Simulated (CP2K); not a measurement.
# Pyrrolidine: C 1s absorption

The C K edge of one free molecule of pyrrolidine (C₄H₉N), computed by linear-response time-dependent DFT in CP2K (PBE with 45 % exact exchange, aug-cc-pVDZ basis) at a relaxed geometry; the core level is corrected by the GW2X method. Each line is drawn as a Gaussian of 0.5 eV full width. Dashed lines mark the ionisation thresholds.

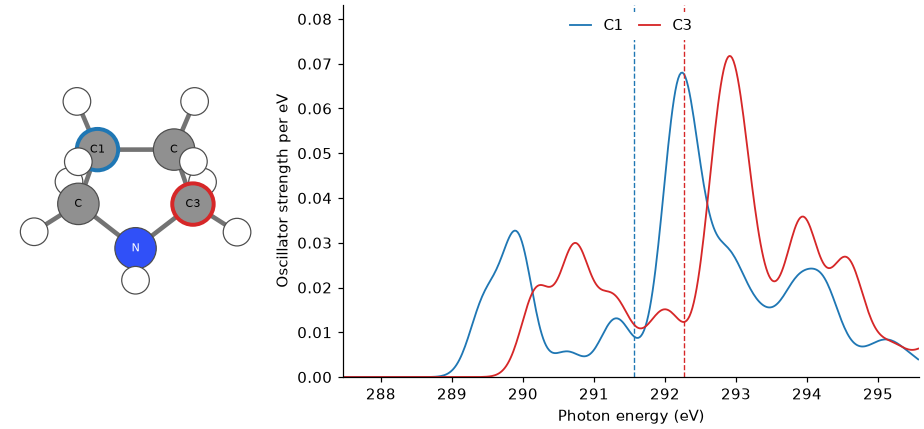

The first maxima lie at 289.9 eV for C1 (bonded to two C and two H) and 290.3 eV for C3 (bonded to C, N and two H). The level of C3 is the deepest: its ionisation energy, 292.3 eV, exceeds that of C1 by 0.7 eV. C1 and C3 stand for several atoms each with the same bonds; the curves are for one atom. C 1s lines computed in this way lie anywhere from about right to 2.5 eV too high, depending on the molecule; vibrations are left out. Past the threshold the finite basis replaces the continuum by separate lines, which shouldn't be read one by one.

Measured cost: 26 s on 2 threads of Arm Neoverse V2, shared host (CP2K, core-level spectrum, PBEh(45%), all-electron, C4H9N, 14 atoms, basis aug-cc-pVDZ).
